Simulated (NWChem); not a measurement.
# [CF3]− (SMILES F[C-](F)F) at r2SCAN-D3(BJ)/6-31G(d) (Cartesian functions, SMD dichloromethane)

What is the energy difference between two shapes of [CF3]− at r2SCAN-D3(BJ)/6-31G* (Cartesian functions, SMD dichloromethane)? 

The calculation is run with NWChem 7.3.0.

3 further runs of the same task are left out: 3 that didn't finish.

**1. The system as given**

[CF3]−: 4 atoms, total charge -1, spin state singlet. As SMILES, `F[C-](F)F`. The coordinates come from a PBE0-D4/def2-TZVPD relaxation.

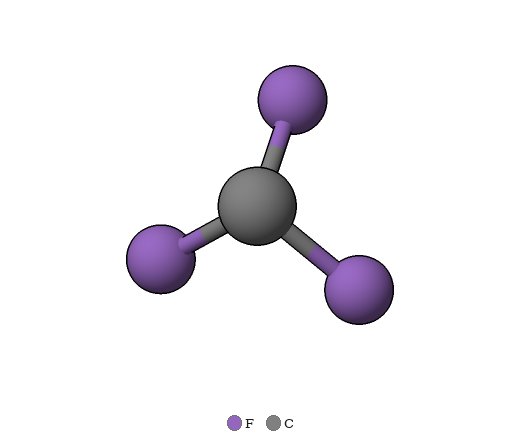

The structure, seen from a chosen angle (fluorine purple, carbon grey).

**2. A single-point energy at r2SCAN-D3(BJ)/6-31G(d) (Cartesian functions, SMD dichloromethane)**

Input file cf3.nw:

```
start cf3
title "CF3 r2SCAN"
memory stack 880 mb heap 220 mb global 1100 mb
charge -1
geometry units angstroms noautosym nocenter noautoz
F       -1.222100       0.038800       0.331900
C       -0.066700      -0.100500      -0.481500
F        0.670200      -1.034400       0.293700
F        0.618700       1.096100      -0.144200
end
basis
* library 6-31G*
end
cosmo
do_cosmo_smd true
solvent dcm
end
dft
xc r2scan
disp vdw 4
grid fine
mulliken
print medium
end
task dft energy
```

Started as:

```
$ nwchem cf3.nw > cf3.out
```

The program printed, cut to the lines that bear on the results:

```text
[...]
          Wavefunction type:  closed shell.
          No. of atoms     :     4
          No. of electrons :    34
[...]
          Charge           :    -1
          Spin multiplicity:     1
[...]
          AO basis - number of functions:    60
[...]
              XC Information
              --------------
                      r^2SCAN Method XC Functional
               r^2SCAN metaGGA Exchange Functional  1.000
                     r^2SCAN Correlation Potential  1.000
[...]
 d= 0,ls=0.0,diis     1   -337.2957569491 -4.57D+02  2.31D-02  1.29D+00     0.3
[...]
 d= 0,ls=0.0,diis     5   -337.5260503690 -1.25D-07  4.68D-06  1.29D-07     3.0
         Total DFT energy =     -337.526050368987
      One electron energy =     -723.900274558078
           Coulomb energy =      297.338952706648
    Exchange-Corr. energy =      -36.973942443562
 Nuclear repulsion energy =      119.483236252861
    Dispersion correction =       -0.000291036529
[...]
      Total Density - Mulliken Population Analysis
     ---------------------------------------------
    Atom       Charge   Shell Charges
 -----------   ------   -------------------------------------------------------
    1 F    9     9.41   1.99  0.94  3.30  0.99  2.14  0.05
    2 C    6     5.76   1.99  0.77  1.52  0.77  0.64  0.06
    3 F    9     9.41   1.99  0.94  3.30  0.99  2.14  0.05
    4 F    9     9.41   1.99  0.94  3.30  0.99  2.14  0.05
[...]
```

Wall time 3.6 s (1 thread of AMD EPYC 9B45 (Zen 5), shared host); peak memory 0.12 GiB.

**3. The distorted shape, same level**

Input file a.nw:

```
start a
title "CF3 energy"
memory stack 880 mb heap 220 mb global 1100 mb
charge -1
geometry units angstroms noautosym nocenter
  zmatrix
    F
    C 1 1.413103
    F 2 1.480543 1 99.36831
    F 2 1.373792 1 103.51887 3 -103.63946
  end
end
basis cartesian
  * library 6-31G*
end
cosmo
  do_cosmo_smd true
  solvent dcm
end
dft
  xc r2scan
  disp vdw 4
  grid fine
  mulliken
end
task dft energy
```

Started as:

```
$ nwchem a.nw > a.out
```

The program printed, cut to the lines that bear on the results:

```text
[...]
          Wavefunction type:  closed shell.
          No. of atoms     :     4
          No. of electrons :    34
[...]
          Charge           :    -1
          Spin multiplicity:     1
[...]
          AO basis - number of functions:    60
[...]
              XC Information
              --------------
                      r^2SCAN Method XC Functional
               r^2SCAN metaGGA Exchange Functional  1.000
                     r^2SCAN Correlation Potential  1.000
[...]
 d= 0,ls=0.0,diis     1   -337.2918552036 -4.56D+02  2.36D-02  1.30D+00     0.4
[...]
 d= 0,ls=0.0,diis     5   -337.5236484095 -1.00D-07  6.32D-06  2.65D-07     3.6
         Total DFT energy =     -337.523648409550
      One electron energy =     -722.487790392508
           Coulomb energy =      296.614891044835
    Exchange-Corr. energy =      -36.970127830998
 Nuclear repulsion energy =      118.801245202578
    Dispersion correction =       -0.000290978405
[...]
      Total Density - Mulliken Population Analysis
     ---------------------------------------------
    Atom       Charge   Shell Charges
 -----------   ------   -------------------------------------------------------
    1 F    9     9.41   1.99  0.94  3.30  0.99  2.13  0.05
    2 C    6     5.77   1.99  0.77  1.53  0.78  0.65  0.06
    3 F    9     9.46   1.99  0.94  3.29  1.01  2.19  0.04
    4 F    9     9.37   1.99  0.95  3.31  0.97  2.10  0.05
[...]
```

It took 4.2 s on 1 thread of AMD EPYC 9B45 (Zen 5), shared host; peak memory 0.12 GiB.

**4. Summary of results**

At r2SCAN-D3(BJ)/6-31G* (Cartesian functions, SMD dichloromethane):

| quantity | value |
| --- | --- |
| first shape: total energy | -337.52605 Eh |
| first shape: HOMO energy | -2.72 eV |
| first shape: LUMO energy | 5.46 eV |
| first shape: HOMO–LUMO gap (to an unbound level, set by the basis) | 8.18 eV |
| first shape: dispersion energy | -0.76 kJ/mol |
| first shape: solvent term in the energy | -248.4 kJ/mol |
| distorted shape: total energy | -337.52365 Eh |
| distorted shape: HOMO energy | -2.59 eV |
| distorted shape: LUMO energy | 5.01 eV |
| distorted shape: HOMO–LUMO gap (to an unbound level, set by the basis) | 7.60 eV |
| distorted shape: dispersion energy | -0.76 kJ/mol |
| distorted shape: solvent term in the energy | -249.1 kJ/mol |
| energy change with the atoms displaced | 0.065 eV |

**Reading.** With the atoms displaced the energy rises by 0.07 eV (1.5 kcal/mol). The first shape isn't relaxed at this level, so the change isn't measured from a minimum. Mulliken charges (first shape) run from -0.41 on F1 to +0.24 on C2; they depend strongly on the basis.
